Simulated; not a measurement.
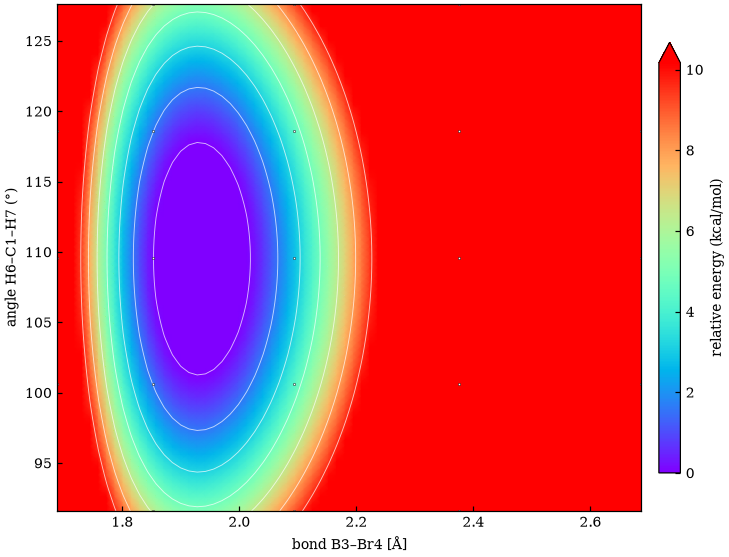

CH₄BBrO, SMILES COBBr. Two internal coordinates are moved rigidly from the geometry relaxed at PBE0-D4/def2-TZVP, all others fixed. Coordinates scanned: (1) bond B3–Br4; (2) angle H6–C1–H7. Grid: 5 × 5 points. Points are written as (first, second). Energies are in kcal/mol, from the lowest grid point. Computed with RKS PBE-D4/def2-TZVPP.

Drawn: a smooth colour map with a few white contour lines, dots at the grid points, one colour for all values above the top of the scale. Between grid points the surface is interpolated.

**Where is the minimum, and how stiff is the well along each coordinate?**

The interpolated minimum is at bond B3–Br4 ≈ 1.933 Å, angle H6–C1–H7 ≈ 109.5°. The curvatures there are about 19 eV/Å² and 5.6 eV/rad², with a cross term of about 0 eV/(Å·rad). Round the minimum the two coordinates are nearly uncoupled. (1 eV is 23.1 kcal/mol.)

Cost: 25 timed runs behind this (PBE-D4/def2-TZVPP; inputs of 8 atoms) needed 1.1 to 2.1 s of wall time each (median 1.7 s), on 4 threads (processor not recorded). The program was a development build.
